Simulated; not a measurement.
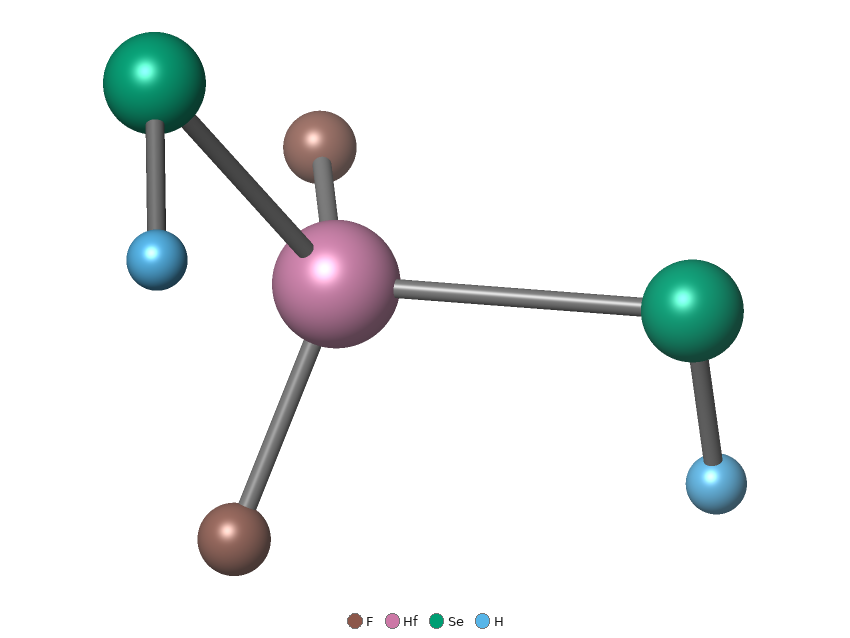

The picture shows the input geometry.

Input file:

```yaml
crystal:
  periodic: [false, false, false]
  atoms:
    - {symbol: F, position_ang: [0.508317, -2.287445, -0.512175]}
    - {symbol: Hf, position_ang: [0.139180, -0.533562, 0.085394]}
    - {symbol: F, position_ang: [1.183331, -0.103771, 1.601675]}
    - {symbol: Se, position_ang: [-2.374680, -0.385713, 0.563275]}
    - {symbol: Se, position_ang: [0.637016, 1.197410, -1.750568]}
    - {symbol: H, position_ang: [-2.084023, 0.856845, 1.302436]}
    - {symbol: H, position_ang: [2.052059, 1.188337, -1.335636]}
basis:
  gaussian: {orbitals: def2-SVP}
hamiltonian: {xc: {name: r2SCAN}, dispersion: rvv10}
md: {timestep: 2 fs, n_steps: 30, ensemble: nvt_nose_hoover, temperature: 500, initial_velocities: maxwell_boltzmann, seed: 995}
```

It was started with:

```sh
dft run in.yaml --threads 4 --pin off --events-out ev --progress --plain --max-ram 11315MiB
```

Result (its end):

```
mean field -137453.04375371 eV, -5051.3061889293 hartree, gradient 9.4e-6 eV, S^2 0.000000; 0 other end points of the search recorded, 0 dependent functions left out
the calculation of the forces begins
reference -137453.04377680 eV, -5051.3061897779 hartree; 50, 50 occupied and 84, 84 virtual orbitals, 1418 factors
1418 factors; their error is unknown
mean field -137453.04375371 eV, -5051.3061889293 hartree, gradient 7.8e-6 eV, S^2 0.000000; 1 other end points of the search recorded, 0 dependent functions left out
the calculation of the forces begins
reference -137453.04377680 eV, -5051.3061897779 hartree; 50, 50 occupied and 84, 84 virtual orbitals, 1418 factors
md step    30: t =    60.00 fs  T =   132.1 K  F+E_penalty+E_count = -137453.04375371 eV  E_kin = 0.085347 eV  conserved = -137452.98190220 eV  (54 SCF iters)
Total energy: -137453.04377680 eV, -5051.3061897779 hartree
Atom 0 at     0.354886    -2.222398    -0.674356 Å, force     0.452537    -2.013482    -0.734915 eV/Å
Atom 1 at     0.177140    -0.563021     0.105767 Å, force    -1.102240     1.690650     0.337509 eV/Å
Atom 2 at     1.144083     0.065036     1.603223 Å, force     0.465368    -0.006678     0.633213 eV/Å
Atom 3 at    -2.351221    -0.351158     0.518958 Å, force     0.507712     0.227216     0.126138 eV/Å
Atom 4 at     0.576616     1.160012    -1.712173 Å, force     0.462774     0.693635    -0.274229 eV/Å
Atom 5 at    -1.678187     0.957964     0.806703 Å, force    -0.432780    -0.081503     0.050311 eV/Å
Atom 6 at     1.450258     2.118694    -0.955849 Å, force    -0.353372    -0.509836    -0.138028 eV/Å
Dipole moment:     0.210970     0.059461     0.145875 e Å
```

The run converged.

Timing: the run behind this (7 atoms in its input) took 72 s (wall time) on 4 threads of AMD EPYC 9R45. The host was shared, so the time is rough. The program was a development build.
